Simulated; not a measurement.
# RbN: what a guessed cell relaxes into

Where does this trial cell of RbN go when cell and atoms are let free?

Computed with an electronic-structure code (DFT PBE, scalar-relativistic, plane waves, PAW, unless a step's input says otherwise).

## 1. The system as given

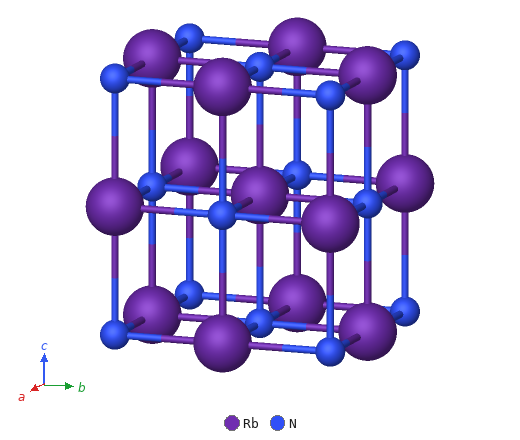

The starting structure, seen slightly off an axis (rubidium purple, nitrogen blue). Atoms on the faces are drawn again on the opposite ones. The cell drawn here is the conventional one.

Structure file:

```
Rb N
1.0
     0.00000    3.12425    3.54636
     2.82848    0.00000    3.54636
     2.82848    3.12425    0.00000
Rb N
1 1
Direct
  0.50000 0.50000 0.50000
  0.00000 0.00000 0.00000
```

The cell is invented: random cell by space group and Wyckoff sites (Fmmm, No. 69). Lengths come from tabulated atomic sizes and are only a guess.

## 2. The guess as it stands, on a coarse mesh

input.yaml

```yaml
crystal:
  lattice:
    - [0.0, 3.12424928, 3.54635773]
    - [2.82848396, 0.0, 3.54635773]
    - [2.82848396, 3.12424928, 0.0]
  atoms:
    - { symbol: Rb, position: [0.5, 0.5, 0.5] }
    - { symbol: "N", position: [0.0, 0.0, 0.0] }
basis:
  ecutwfc: 420
kpoints:
  mp_grid: { grid: [6, 6, 6] }
hamiltonian:
  xc: pbe
scf:
  occupations: { method: gaussian, width: 0.1 }
  lower_state_search: "off"
output:
  forces: true
  stress: true
  eigenvalues: true
```

Command:

```
$ dft run input.yaml --threads 1 --pin off --max-ram 2048MiB --backend cpu --events-out ev --progress --plain --runs-dir out
```

Log, shortened:

```text
Warning: RAYON_NUM_THREADS=1 ignored (pool sized by the plan → 1); use --threads N
[...]
Pseudopotentials: kind: paw
Pseudopotential: Rb, paw, valence charge 9, recommended cutoff 420 eV (normal), Rb.paw
Pseudopotential: N, paw, valence charge 5, recommended cutoff 420 eV (normal), N.paw
Functional definition: PBE
[...]
Crystal: 2 atoms, lattice volume = 62.678 Å³
Basis set: ecut = 420 eV, 1221 PW (Γ), exchange–correlation on 64×64×60 points (8 copies of the dense FFT grid, shifted against one another)
Bands: 11, of which v1, the nominal top of the filled ones, is band 7 counted from 1 (6 counted from 0)
Symmetry: 8 space group operations
Space group: Fmmm (ITA 69), of the structure as read, at distance tolerance 4.0e-5 Å
[...]
SCF converged after 8 iterations
Free energy (F): -3647.423589 eV
[...]
E sigma→0 (E₀):  -3647.395696 eV
Entropy (-TS):   -0.055788 eV (-27.894 meV/atom)
Fermi energy:    1.917811 eV
[...]
--- Forces (eV/Å), atoms counted from 1 ---
  atom   1  Rb    -0.00000000    -0.00000000    -0.00000000
  atom   2  N      0.00000000     0.00000000     0.00000000
[...]
--- Stress (GPa, compression-positive) ---
       -1.320956       0.000000      -0.000000
        0.000000      -1.563808       0.000000
       -0.000000       0.000000      -1.991440
  P = ⅓ Tr σ = -1.6254 GPa (-16.254 kbar)
--- Band table (eV; the first three rows and the last of 46) ---
  k-point 0: bands = ["-23.5654", "-9.4173", "-7.5864", "-7.5853", "-7.4987", "2.1215", "2.1684", "2.2709", "5.2844", "8.5891", "9.2964"]
[...]
```

It took 1.9 s on 1 thread of Arm Neoverse V2, shared host; peak memory 0.38 GiB.

Read-out: pressure -1.6 GPa, largest force 0.00 eV/Å, gap on this mesh none (metal). A cheap, loose relaxation comes first.

## 3. Spin check on a coarse mesh

input.yaml: that of step 2 with these lines changed.

```diff
@@ -7,3 +7,3 @@
     - { symbol: Rb, position: [0.5, 0.5, 0.5] }
-    - { symbol: "N", position: [0.0, 0.0, 0.0] }
+    - { symbol: "N", position: [0.0, 0.0, 0.0], spin: 1.0 }
 basis:
@@ -21 +21,4 @@
   eigenvalues: true
+  populations: true
+magnetization:
+  spin_polarized: true
```

Command:

```
$ dft run input.yaml --threads 1 --pin off --max-ram 2048MiB --backend cpu --events-out ev --progress --plain --runs-dir out
```

Log, shortened:

```text
[...]
SCF converged after 25 iterations
Magnetization: 2.0000 μB (8.0000 up, 6.0000 down)
Absolute magnetization: 2.0450 μB (∫|ρ↑−ρ↓|, with the PAW one-centre terms)
Spin contamination: 0.0215 ħ² per cell (⟨S²⟩ above its minimum at these occupations)
Per-site moments (μB) at R_I (Å): [(0.039456407929822926, 1.1667496335), (1.7913098838072454, 1.1667496335)]
Free energy (F): -3648.377303 eV
[...]
        0.000000       0.000000      -2.187420
  P = ⅓ Tr σ = -0.4038 GPa (-4.038 kbar)
--- Band table (eV; the first three rows and the last of 92) ---
  k-point 0 ↑: bands = ["-23.6209", "-10.4386", "-7.6685", "-7.5971", "-7.5885", "0.8935", "1.1303", "1.6588", "5.1413", "8.4180", "9.2819", "9.7313"]
[...]
--- Löwdin populations: 2 sites ---
  site symbol       q [e]    m [muB]
     0     Rb      8.2328    -0.0336
     1      N      5.6904     2.0380
  spilling = 0.005490 (of n_electrons = 14.000000)
```

Wall time 8.8 s (1 thread of Arm Neoverse V2, shared host); peak memory 0.39 GiB.

Site by site:

```csv
atom,moment in the atom's sphere (μB),Löwdin electrons
Rb1,0.04,8.23
N2,1.79,5.69
```

The same cell is solved with trial moments on N. The largest site moment that stays is 1.79 μB and the cell's total 2.00 μB. The workflow keeps spin only above 0.25 μB on a site, so spin is kept from here on.

## 4. Coarse relaxation

input.yaml: that of step 3 with these lines changed.

```diff
@@ -24 +24,6 @@
   spin_polarized: true
+relax:
+  adjacent_minimum: "off"
+  f_tol: 0.04
+  max_steps: 70
+  cell: { stress_tol: 0.4 }
```

Command:

```
$ dft run input.yaml --threads 1 --pin off --max-ram 2048MiB --backend cpu --events-out ev --progress --plain --runs-dir out
```

Log:

```text
Warning: RAYON_NUM_THREADS=1 ignored (pool sized by the plan → 1); use --threads N
Engine: dft, aarch64-unknown-linux-gnu
[... 4 set-up lines as earlier in the session ...]
  parameter kappa = 0.804
  parameter beta = 0.06672455060314922
  exchange = pbe_x(kappa = kappa, mu = beta*pi^2/3)
  correlation = pbe_c(beta = beta)
Crystal: 2 atoms, lattice volume = 62.678 Å³
Basis set: ecut = 420 eV, 1221 PW (Γ), exchange–correlation on 64×64×60 points (8 copies of the dense FFT grid, shifted against one another)
Bands: 12, of which v1, the nominal top of the filled ones, is band 7 counted from 1 (6 counted from 0)
[... 2 set-up lines as earlier in the session ...]
Magnetic group: BNS 69.521 (UNI 619), of the structure as read, at distance tolerance 4.0e-5 Å
k-points: 46 of 216
Non-local potential: Rb, projectors of the file, l = 0: 3, l = 1: 2, l = 2: 2
Non-local potential: N, projectors of the file, l = 0: 2, l = 1: 2, l = 2: 1
PAW form: soft (Blöchl's): semilocal exchange-correlation on the pseudo side does not see the compensation charge
PAW one-centre angular grid: Rb, 110 points (default); XC on 64 Gauss nodes
PAW one-centre angular grid: N, 110 points (default); XC on 64 Gauss nodes
Initial density: superposition of atomic densities (chi_scale 0.1, normalization cell, long waves kept (reshape's long-wave potential 0.00 eV rms))
Starting moments: Σ|m| = 1 μB on 1 of 2 sites
Initial wavefunctions: pseudopotential atomic-orbital guess
Functional: x = pbe(κ = 0.804, μ = 0.2195149727645171), c = pbe(β = 0.06672455060314922)
SCF iter   1: F=—  HF=-3648.402914 eV  |F-HF|=—  |Δ(HF+E_count)|=         —  Δρ=4.06e-2 (↑1.73e-2 ↓4.06e-2)  dr2=1.20e0  dr2_m=3.47e-1  M=2.000 μB ∫|m|=2.001 μB  β_m=1.00  ethr=3.10e-3  ⟨swp⟩=7.4  Hψ=7777  notcnv=0
preconditioner: auto → Kerker (q_TF=auto, 2.125 Å⁻¹)  [metal: Δε(μ)=0.026 eV  Ē_g=12.875 eV  σ=0.100 eV  W_gap=0.14  n_scr=12 (ndim 8)  ℏωp=16.2 eV  f_vac=0.000  D(μ)=2.17/eV (n_scr^D=14)]
spin=Collinear: Kerker preconditioning applied to the charge; magnetization (m = ρ↑ − ρ↓) channel mixes plain (no charge-response kernel on spin).
SCF iter   2: F=—  HF=-3648.399357 eV  |F-HF|=—  |Δ(HF+E_count)|=   3.56e-3  Δρ=1.43e-2 (↑7.89e-3 ↓1.43e-2)  dr2=4.33e-1  dr2_m=1.54e-2  M=2.000 μB ∫|m|=2.029 μB  β_m=1.00  ethr=3.10e-3  ⟨swp⟩=2.7  Hψ=2515  notcnv=0  defer=22
SCF iter   3: F=—  HF=-3648.319149 eV  |F-HF|=—  |Δ(HF+E_count)|=   8.02e-2  Δρ=6.16e-3 (↑6.16e-3 ↓4.02e-3)  dr2=9.14e-2  dr2_m=4.93e-3  M=2.000 μB ∫|m|=2.039 μB  β_m=1.00  ethr=3.09e-3  ⟨swp⟩=2.7  Hψ=1818  notcnv=0  defer=22
SCF iter   4: F=—  HF=-3648.319010 eV  |F-HF|=—  |Δ(HF+E_count)|=   1.38e-4  Δρ=2.89e-3 (↑2.25e-3 ↓2.89e-3)  dr2=1.10e-2  dr2_m=7.63e-4  M=2.000 μB ∫|m|=2.043 μB  β_m=1.00  ethr=6.53e-4  ⟨swp⟩=2.8  Hψ=2205  notcnv=0  defer=21
SCF iter   5: F=—  HF=-3648.340303 eV  |F-HF|=—  |Δ(HF+E_count)|=   2.13e-2  Δρ=3.09e-3 (↑1.72e-3 ↓3.09e-3)  dr2=7.26e-3  dr2_m=6.54e-4  M=2.000 μB ∫|m|=2.046 μB  β_m=0.30  ethr=7.87e-5  ⟨swp⟩=1.5  Hψ=1275  notcnv=0  defer=20
Mixer restart at iter 5: flushing history
spin-set hold released at iteration 5 (site moments contracting): the magnetisation degrees of freedom join the quasi-Newton model from the next iteration; the mixer history was flushed
SCF iter   6: F=—  HF=-3648.351709 eV  |F-HF|=—  |Δ(HF+E_count)|=   1.14e-2  Δρ=2.69e-3 (↑1.32e-3 ↓2.69e-3)  dr2=4.94e-3  dr2_m=6.23e-4  M=2.000 μB ∫|m|=2.046 μB  β_m=0.65  ethr=5.18e-5  ⟨swp⟩=1.0  Hψ=1092  notcnv=0  defer=20
SCF iter   7: F=—  HF=-3648.367007 eV  |F-HF|=—  |Δ(HF+E_count)|=   1.53e-2  Δρ=1.70e-3 (↑3.41e-4 ↓1.70e-3)  dr2=9.60e-4  dr2_m=4.94e-4  M=2.000 μB ∫|m|=2.048 μB  β_m=0.82  ethr=3.53e-5  ⟨swp⟩=2.0  Hψ=1978  notcnv=0  defer=20
SCF iter   8: F=—  HF=-3648.368586 eV  |F-HF|=—  |Δ(HF+E_count)|=   1.58e-3  Δρ=1.61e-3 (↑2.20e-4 ↓1.61e-3)  dr2=8.42e-4  dr2_m=4.27e-4  M=2.000 μB ∫|m|=2.047 μB  β_m=0.91  ethr=6.86e-6  ⟨swp⟩=2.0  Hψ=1830  notcnv=0  defer=20
SCF iter   9: F=—  HF=-3648.370267 eV  |F-HF|=—  |Δ(HF+E_count)|=   1.68e-3  Δρ=1.43e-3 (↑2.14e-4 ↓1.43e-3)  dr2=7.84e-4  dr2_m=3.41e-4  M=2.000 μB ∫|m|=2.046 μB  β_m=0.96  ethr=6.01e-6  ⟨swp⟩=2.0  Hψ=1710  notcnv=0  defer=20
SCF iter  10: F=—  HF=-3648.371592 eV  |F-HF|=—  |Δ(HF+E_count)|=   1.33e-3  Δρ=1.43e-3 (↑1.83e-4 ↓1.43e-3)  dr2=7.69e-4  dr2_m=3.32e-4  M=2.000 μB ∫|m|=2.046 μB  β_m=0.87  ethr=5.60e-6  ⟨swp⟩=2.0  Hψ=1697  notcnv=0  defer=20
SCF iter  11: F=—  HF=-3648.372954 eV  |F-HF|=—  |Δ(HF+E_count)|=   1.36e-3  Δρ=1.48e-3 (↑1.84e-4 ↓1.48e-3)  dr2=7.83e-4  dr2_m=3.56e-4  M=2.000 μB ∫|m|=2.047 μB  β_m=0.99  ethr=5.49e-6  ⟨swp⟩=2.0  Hψ=1671  notcnv=0  defer=20
SCF iter  12: F=—  HF=-3648.373638 eV  |F-HF|=—  |Δ(HF+E_count)|=   6.84e-4  Δρ=1.49e-3 (↑1.82e-4 ↓1.49e-3)  dr2=7.92e-4  dr2_m=3.62e-4  M=2.000 μB ∫|m|=2.047 μB  β_m=0.99  ethr=5.49e-6  ⟨swp⟩=2.0  Hψ=1754  notcnv=0  defer=20
SCF iter  13: F=—  HF=-3648.372464 eV  |F-HF|=—  |Δ(HF+E_count)|=   1.17e-3  Δρ=1.51e-3 (↑1.81e-4 ↓1.51e-3)  dr2=7.88e-4  dr2_m=3.68e-4  M=2.000 μB ∫|m|=2.047 μB  β_m=0.08  ethr=5.49e-6  ⟨swp⟩=2.0  Hψ=1652  notcnv=0  defer=20
SCF iter  14: F=—  HF=-3648.371943 eV  |F-HF|=—  |Δ(HF+E_count)|=   5.21e-4  Δρ=1.34e-3 (↑5.09e-4 ↓1.34e-3)  dr2=7.71e-4  dr2_m=3.22e-4  M=2.000 μB ∫|m|=2.048 μB  β_m=0.30  ethr=5.49e-6  ⟨swp⟩=2.0  Hψ=1706  notcnv=0  defer=20
SCF iter  15: F=—  HF=-3648.373353 eV  |F-HF|=—  |Δ(HF+E_count)|=   1.41e-3  Δρ=1.41e-3 (↑3.53e-4 ↓1.41e-3)  dr2=7.45e-4  dr2_m=3.40e-4  M=2.000 μB ∫|m|=2.048 μB  β_m=0.88  ethr=5.49e-6  ⟨swp⟩=2.0  Hψ=1655  notcnv=0  defer=20
SCF iter  16: F=—  HF=-3648.372748 eV  |F-HF|=—  |Δ(HF+E_count)|=   6.04e-4  Δρ=1.45e-3 (↑2.42e-4 ↓1.45e-3)  dr2=7.47e-4  dr2_m=3.25e-4  M=2.000 μB ∫|m|=2.047 μB  β_m=0.15  ethr=5.32e-6  ⟨swp⟩=2.0  Hψ=1668  notcnv=0  defer=20
SCF iter  17: F=—  HF=-3648.373991 eV  |F-HF|=—  |Δ(HF+E_count)|=   1.24e-3  Δρ=1.46e-3 (↑4.53e-4 ↓1.46e-3)  dr2=9.50e-4  dr2_m=3.66e-4  M=2.000 μB ∫|m|=2.047 μB  β_m=0.39  ethr=5.32e-6  ⟨swp⟩=2.0  Hψ=1748  notcnv=0  defer=20
SCF iter  18: F=—  HF=-3648.376707 eV  |F-HF|=—  |Δ(HF+E_count)|=   2.72e-3  Δρ=8.18e-4 (↑1.86e-4 ↓8.18e-4)  dr2=3.00e-4  dr2_m=1.06e-4  M=2.000 μB ∫|m|=2.047 μB  β_m=0.46  ethr=5.32e-6  ⟨swp⟩=2.0  Hψ=2014  notcnv=0  defer=20
SCF iter  19: F=—  HF=-3648.376545 eV  |F-HF|=—  |Δ(HF+E_count)|=   1.62e-4  Δρ=1.10e-3 (↑1.88e-4 ↓1.10e-3)  dr2=3.18e-4  dr2_m=1.68e-4  M=2.000 μB ∫|m|=2.044 μB  β_m=0.94  ethr=2.14e-6  ⟨swp⟩=2.7  Hψ=2542  notcnv=0  defer=20
SCF iter  20: F=—  HF=-3648.377232 eV  |F-HF|=—  |Δ(HF+E_count)|=   6.87e-4  Δρ=3.39e-4 (↑1.48e-4 ↓3.39e-4)  dr2=6.04e-5  dr2_m=1.84e-5  M=2.000 μB ∫|m|=2.045 μB  β_m=0.92  ethr=2.14e-6  ⟨swp⟩=2.1  Hψ=1917  notcnv=0  defer=19
SCF iter  21: F=—  HF=-3648.377219 eV  |F-HF|=—  |Δ(HF+E_count)|=   1.24e-5  Δρ=3.60e-4 (↑4.89e-5 ↓3.60e-4)  dr2=4.29e-5  dr2_m=1.89e-5  M=2.000 μB ∫|m|=2.045 μB  β_m=0.52  ethr=4.31e-7  ⟨swp⟩=2.4  Hψ=1573  notcnv=0  defer=19
SCF iter  22: F=—  HF=-3648.377253 eV  |F-HF|=—  |Δ(HF+E_count)|=   3.32e-5  Δρ=2.81e-4 (↑2.85e-5 ↓2.81e-4)  dr2=1.98e-5  dr2_m=1.12e-5  M=2.000 μB ∫|m|=2.045 μB  β_m=0.78  ethr=3.06e-7  ⟨swp⟩=2.6  Hψ=1937  notcnv=0  defer=19
SCF iter  23: F=—  HF=-3648.377290 eV  |F-HF|=—  |Δ(HF+E_count)|=   3.78e-5  Δρ=1.38e-4 (↑1.61e-5 ↓1.38e-4)  dr2=4.70e-6  dr2_m=2.72e-6  M=2.000 μB ∫|m|=2.045 μB  β_m=0.89  ethr=1.41e-7  ⟨swp⟩=2.0  Hψ=1637  notcnv=0  defer=19
SCF iter  24: F=—  HF=-3648.377302 eV  |F-HF|=—  |Δ(HF+E_count)|=   1.18e-5  Δρ=3.72e-5 (↑5.60e-6 ↓3.72e-5)  dr2=3.46e-7  dr2_m=1.96e-7  M=2.000 μB ∫|m|=2.045 μB  β_m=0.94  ethr=3.36e-8  ⟨swp⟩=2.0  Hψ=1650  notcnv=0  defer=19
SCF iter  25: F=-3648.377303 eV  HF=-3648.377303 eV  |F-HF|=9.07e-9  |Δ(HF+E_count)|=   9.76e-7  Δρ=4.92e-6 (↑1.05e-6 ↓4.92e-6)  dr2=6.77e-9  dr2_m=3.41e-9  M=2.000 μB ∫|m|=2.045 μB  ethr=7.14e-10  ⟨swp⟩=4.7  Hψ=5257  notcnv=0
the search or the solves at the SCF's close seem to have found levels that the self-consistency loop had missed (the run counts 1). By its estimate they hold under 1e-12 electrons; where the run keeps them, the occupations were computed again with them
SCF 1 converged in 25 iterations: F = -3648.377303 eV  dr2 = 6.77e-9
relax step   1: F+E_penalty+E_count = -3648.37730314 eV  Δ(F+E_penalty+E_count) = +0.000e0 eV  max|allowed force component| = 3.787e-29 eV/Å  Δτ_max = 0.0000 Å  P = -0.404 GPa  Ω = 62.678 Å³  (25 SCF iters, dr2 threshold 1.00e-7 eV, accepted)
[... 17 lines left out ...]
relax step   2: F+E_penalty+E_count = -3648.43997944 eV  Δ(F+E_penalty+E_count) = -6.268e-2 eV  max|allowed force component| = 6.114e-30 eV/Å  Δτ_max = 0.0000 Å  P = -0.380 GPa  Ω = 60.133 Å³  energy of the carried Pulay correction = +2.784e-3 eV  (8 SCF iters, dr2 threshold 2.00e-7 eV, accepted)
[... 18 lines left out ...]
relax step   3: F+E_penalty+E_count = -3648.47140845 eV  Δ(F+E_penalty+E_count) = -3.143e-2 eV  max|allowed force component| = 6.311e-30 eV/Å  Δτ_max = 0.0000 Å  P = +0.094 GPa  Ω = 57.247 Å³  energy of the carried Pulay correction = +5.975e-3 eV  (10 SCF iters, dr2 threshold 2.00e-7 eV, accepted)
[... 17 lines left out ...]
relax step   4: F+E_penalty+E_count = -3648.47485662 eV  Δ(F+E_penalty+E_count) = -3.448e-3 eV  max|allowed force component| = 7.100e-30 eV/Å  Δτ_max = 0.0000 Å  P = -0.042 GPa  Ω = 57.434 Å³  energy of the carried Pulay correction = +5.984e-3 eV  (10 SCF iters, dr2 threshold 2.00e-7 eV, accepted)
[... 14 lines left out ...]
relax step   5: F+E_penalty+E_count = -3648.47451587 eV  Δ(F+E_penalty+E_count) = +3.407e-4 eV  max|allowed force component| = 5.522e-30 eV/Å  Δτ_max = 0.0000 Å  P = -0.075 GPa  Ω = 57.434 Å³  stress off target by 2.36e-1 GPa  SCF on the basis re-selected at this cell (its energy is not comparable with the rows above)  (8 SCF iters)
basis re-selected at this cell: Δ(F+E_penalty+E_count) = +3.407e-4 eV, ΔP = -0.033 GPa vs the last step (what re-selecting the basis moved, of the pressure what is left beyond the Pulay correction that the steps carried, after the strain that the cell walked since its last selection, with what the two solves' SCF thresholds leave and, on support functions, any second-order correction that the steps lacked; it is no measure of the basis error at this ecutwfc). The dense FFT grid was sized anew with the basis: this SCF ran on 30×30×30 points, the steps before it on 32×32×30, so part of this shift can come from that change (see relax.cell in the input reference). This SCF's stress stands 2.36e-1 GPa from its target on what of the cell is left free (relax.cell.stress_tol is 4.00e-1 GPa) and its largest allowed force component is 5.52e-30 eV/Å (relax.f_tol is 4.00e-2 eV/Å): within both
SCF converged after 8 iterations
Magnetization: 2.0000 μB (8.0000 up, 6.0000 down)
Absolute magnetization: 2.0322 μB (∫|ρ↑−ρ↓|, with the PAW one-centre terms)
Spin contamination: 0.0213 ħ² per cell (⟨S²⟩ above its minimum at these occupations)
Per-site moments (μB) at R_I (Å): [(0.03512544076387132, 1.2416328057664057), (1.84155397462016, 1.2416328057664057)]
Free energy (F): -3648.474516 eV
Harris-Foulkes:  -3648.474516 eV  (|F-HF|=5.11e-10)
Internal energy: -3648.463109 eV  (E = F + TS)
E sigma→0 (E₀):  -3648.468813 eV
Entropy (-TS):   -0.011406 eV (-5.703 meV/atom)
Fermi energy:    3.620815 eV
--- Per-component energies (eV) ---
  E_band       = -96.923018
  E_kinetic    = 315.690478
  E_local      = -763.482235  (includes V_loc(G=0)·N_el)
  E_nonlocal   = 220.817414
  E_hartree    = 197.775658
  E_xc         = -188.562868
  E_vxc        = -210.252637  (∫ρ·V_xc dr)
  E_paw        = -2744.437947  (= ΣΔE_a)
  E_vpaw       = -55.247426  (= ΣTr[D̂ρ^β])
  E_aug_tail   = 0.000083  (compensation charges beyond the density's cutoff)
  E_ewald      = -686.263692
  E_smearing   = -0.011406  (= −TS)
  E_closure    = -0.000000  (closes the sum)
  Σ components = -3648.474516   (vs F -3648.474516, Δ=0.00e0)
--- Forces (eV/Å), atoms counted from 1 ---
  atom   1  Rb     0.00000000    -0.00000000     0.00000000
  atom   2  N      0.00000000     0.00000000     0.00000000
  max |Σ_I F_I| component: 1.42e-29 eV/Å
--- Stress (GPa, compression-positive) ---
        0.116012       0.000000       0.000000
        0.000000      -0.104836       0.000000
        0.000000       0.000000      -0.235833
  P = ⅓ Tr σ = -0.0749 GPa (-0.749 kbar)
--- Band table (eV; the first three rows and the last of 92) ---
  k-point 0 ↑: bands = ["-22.9002", "-9.8992", "-6.8770", "-6.8745", "-6.7931", "1.5640", "1.5761", "2.1580", "6.1115", "9.4791", "9.8091", "9.8487"]
  k-point 1 ↑: bands = ["-22.8908", "-9.9547", "-6.8783", "-6.8568", "-6.8049", "1.3382", "1.4639", "2.0126", "6.7716", "9.3422", "9.9775", "10.1745"]
  k-point 2 ↑: bands = ["-22.8719", "-10.0626", "-6.8835", "-6.8512", "-6.7987", "0.9276", "1.2620", "1.7866", "8.1191", "9.2186", "10.8131", "10.9972"]
  k-point 45 ↓: bands = ["-22.8256", "-7.2071", "-7.1082", "-6.9759", "-6.9709", "3.4200", "4.3258", "4.3410", "7.6481", "10.2132", "11.2419", "12.8220"]
--- Relaxed structure (4 steps of the walk, 4 accepted, 1 SCFs on fresh bases) ---
  F+E_penalty+E_count = -3648.47451587 eV   max|allowed force component| = 5.522e-30 eV/Å   (the final SCF, on the basis selected at the relaxed cell)
  cell:  # Å, volume = 57.4339 Å³
    - [-1.2343421590108717e-33, 3.0320484920993134, 3.1465372104622573]
    - [3.0100189230700747, -3.332366938075071e-33, 3.1465372104622573]
    - [3.0100189230700747, 3.0320484920993134, -1.866357496143176e-33]
  atoms:
    - { symbol: Rb, position: [0.4999999999999998, 0.5, 0.5000000000000001] }
    - { symbol: N, position: [-1.163911130816394e-33, 1.163911130816394e-33, 8.788050078891296e-34] }
--- Löwdin populations: 2 sites ---
  site symbol       q [e]    m [muB]
     0     Rb      8.2472    -0.0406
     1      N      5.6813     2.0436
  spilling = 0.005112 (of n_electrons = 14.000000)
```

It took 26 s on 1 thread of Arm Neoverse V2, shared host; peak memory 0.41 GiB.

The steps of the relaxation:

| step | E - E(step 1) (eV/cell) | largest force component (eV/Å) | pressure (GPa) | volume (Å³) |
| --- | --- | --- | --- | --- |
| 1 | 0.0000 | 0.0000 | -0.40 | 62.68 |
| 2 | -0.0627 | 0.0000 | -0.38 | 60.13 |
| 3 | -0.0941 | 0.0000 | 0.09 | 57.25 |
| 4 | -0.0976 | 0.0000 | -0.04 | 57.43 |
| 5 | -0.0972 | 0.0000 | -0.07 | 57.43 |

Step 1 is the start. Step 5 repeats the geometry before it on a plane-wave basis chosen anew for that cell, so its energy need not be comparable with the rows above.

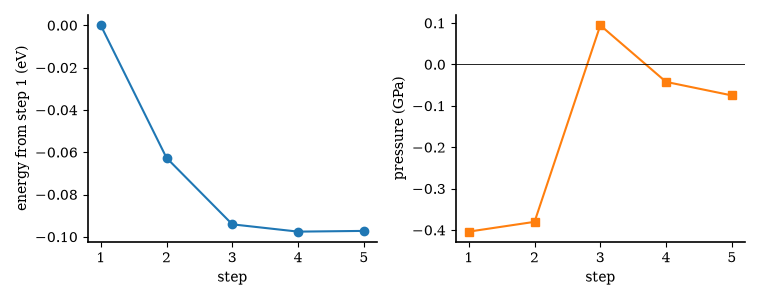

Energy and pressure along the relaxation.

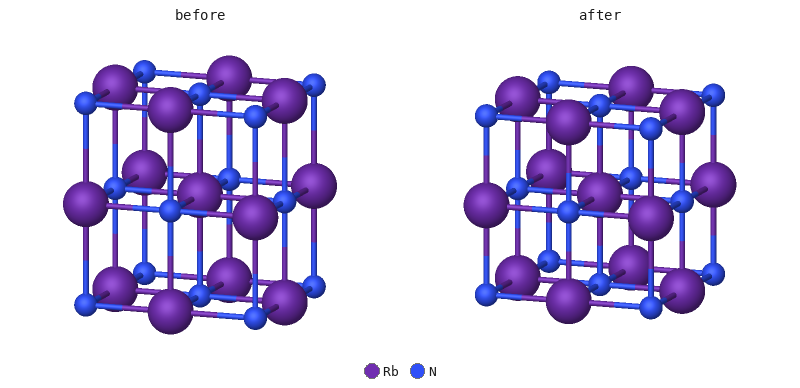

The structure before (left) and after (right) the relaxation, drawn at the same scale.

Lengths and angles in the start's conventional setting:

|  | before | after | change |
| --- | --- | --- | --- |
| a (Å) | 5.657 | 6.020 | +6.4 % |
| b (Å) | 6.248 | 6.064 | -3.0 % |
| c (Å) | 7.093 | 6.293 | -11.3 % |
| volume (Å³/atom) | 31.34 | 28.72 | -8.4 % |
| shortest distance (Å) | 2.828 | 3.010 | +6.4 % |
| space group (0.01 Å) | Fmmm | Fmmm | same |

Forces and stress were held to the start's 8 operations: a distortion of lower symmetry was not tested.

Per atom:

```csv
atom,moment in the atom's sphere (μB),Löwdin electrons
Rb1,0.04,8.25
N2,1.84,5.68
```

(Part 1 of 2 ends here.)
